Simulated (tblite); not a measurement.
**C3H4F3NS: relaxed scan**

C3H4F3NS, SMILES CNC(=S)C(F)(F)F, computed with GFN2-xTB relaxed scan under a harmonic restraint, gas phase (tblite 0.8.0).

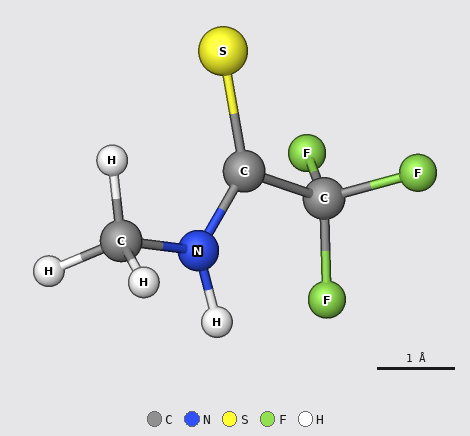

Figure 1. The input geometry (ball-and-stick view, seen at a tilt). Bond lengths as drawn: C–C 1.52 Å, C–F 1.33 to 1.35 Å, C–H 1.09 Å, C–N 1.34 to 1.44 Å, C–S 1.63 Å and H–N 1.01 Å.

The input
```
{"job": {"xc": "GFN2-xTB", "basis": "xTB", "coordinate": [["t", [3, 2, 1, 0], 0.25], ["t", [3, 2, 1, 11], 0.25], ["t", [4, 2, 1, 0], 0.25], ["t", [4, 2, 1, 11], 0.25]], "kind": "drive"}, "charge": 0, "multiplicity": 1}
C     -1.868695    -0.347043    -0.460218
N     -0.447669    -0.178002    -0.604496
C      0.361436     0.178187     0.398348
S     -0.083966     0.469463     1.942433
C      1.834065     0.295579     0.032430
F      2.348408     1.479386     0.364132
F      2.574962    -0.644450     0.627680
F      2.042180     0.149913    -1.295590
H     -2.127906    -0.209789     0.588064
H     -2.158983    -1.347878    -0.780540
H     -2.400487     0.389699    -1.064136
H     -0.058804    -0.318560    -1.527565
```

The first line tells a small driver script what to run in tblite; the rest is the geometry in Å.

Run on 1 CPU thread, shared host.

Command:
```bash
OMP_NUM_THREADS=1 python <driver script> task.json out
```

What the program printed
```
point  coordinate     E/eV
  0    103.600     -784.29513
  1    118.100     -784.20148
  2    132.500     -784.01554
  3    147.200     -783.77957
  4    162.800     -783.55271
  5    179.200     -783.42524
  6    196.000     -783.51965
  7    211.400     -783.73650
  8    226.000     -783.93873
  9    240.700     -784.14614
 10    255.000     -784.25251
 11    269.400     -784.28624
```

Results in brief

| quantity | value |
| --- | --- |
| outcome | converged |
| wall time | 2.6 s |
| peak memory | 0.18 GiB |

Hardware: one thread of Arm Neoverse V1. The machine was shared with other jobs.
